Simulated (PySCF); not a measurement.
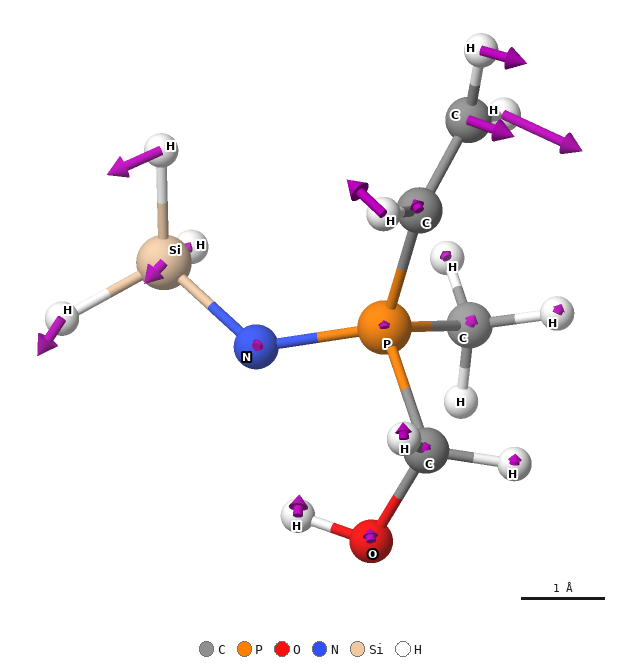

A relaxation of C$_{4}$H$_{12}$NOPSi. The starting structure is drawn; purple arrows show the displacements, 2 times their true length. The two geometries are superimposed by the best rigid fit.

A ball-and-stick model, seen from a free direction.

The start comes from GFN2-xTB. Its atoms were then displaced at random by about 0.01 Å.

Theory: PBE0-D3(BJ)/def2-SVP geometry optimisation, gas phase in PySCF 2.14.0, density-fitted response routines. 

**Which element moves most?**

Hydrogen: up to 0.56 Å, against 0.32 Å for carbon.

**What did the optimiser do to the structure, and how much energy did it gain?**

Over 8 geometry steps the energy falls by 27.8 kJ/mol. An H atom moves most after the best rigid fit: 0.56 Å. Largest moves by element: H 0.56 Å, C 0.32 Å, Si 0.18 Å, O 0.09 Å, N 0.06 Å, P 0.05 Å. Among the contacts that change: H–Si 1.430 → 1.495 Å, H–Si 1.459 → 1.506 Å, C–H 1.054 → 1.100 Å, N–P 1.600 → 1.572 Å. Among the angles between lasting bonds that change: P–N–Si 128.6° → 136.2°, N–Si–H 102.6° → 109.6°, H–Si–H 113.0° → 107.0°.

Run time: the PBE0-D3(BJ)/def2-SVP geometry optimisation behind this (20 atoms in its input) took 1.8 min of wall time on one thread of Intel Xeon 6975P-C, with a peak memory of 0.87 GiB. The host was shared with other jobs.
